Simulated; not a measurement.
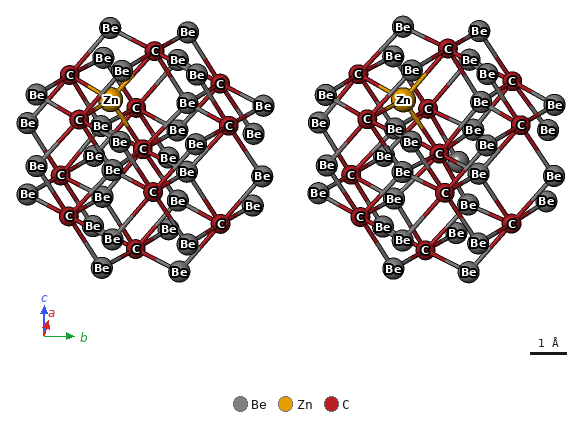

Two geometries of a defect cell of composition Be63ZnC31, drawn at one scale. One is the start of a relaxation, the other its converged end. A ball-and-stick model of the atoms within 4.2 Å of the atom that moves most (axes of the cell of the calculation (origin shifted)), seen from a free direction.

These are results of DFT, PBEsol, PAW, plane waves, not measurements. Set-up: plane-wave cutoff 420 eV; k-point mesh 1 × 1 × 1; mesh shifted by (0.25, 0.25, 0.25); no spin polarisation; atoms relaxed in a fixed cell; force threshold 0.03 eV/Å; at most 80 steps.

Q: Which geometry has the lower energy?

A: The right one is the relaxed one. The largest move is that of a C atom, 0.23 Å along [−2 3 −1]. Largest moves by element: C 0.23 Å, Be 0.16 Å, Zn 0.06 Å. The cell stays as it was. Near-neighbour distances that change, for instance: C–Zn 1.821 → 2.003 Å, Be–C 1.856 → 2.026 Å, C–Zn 1.843 → 1.985 Å, Be–C 1.845 → 1.982 Å. Among the angles between lasting bonds that change: C–Be–C 113.0° → 106.1°, C–Be–C 106.6° → 113.0°, C–Be–C 108.5° → 113.9°. Over 4 geometry steps the energy falls by 2.705 eV per cell of the calculation. The largest force component goes from 3.6 to 0.026 eV/Å.

Time and hardware: the PBEsol relaxation behind this (95 atoms in its input) took 28 s (wall time) on 7 threads of Arm Neoverse V2. The command was `dft run in.yaml --threads 7 --pin off --max-ram 13300MiB --runs-dir r --events-out ev --progress --plain`. The host was shared, and the program was a development build.
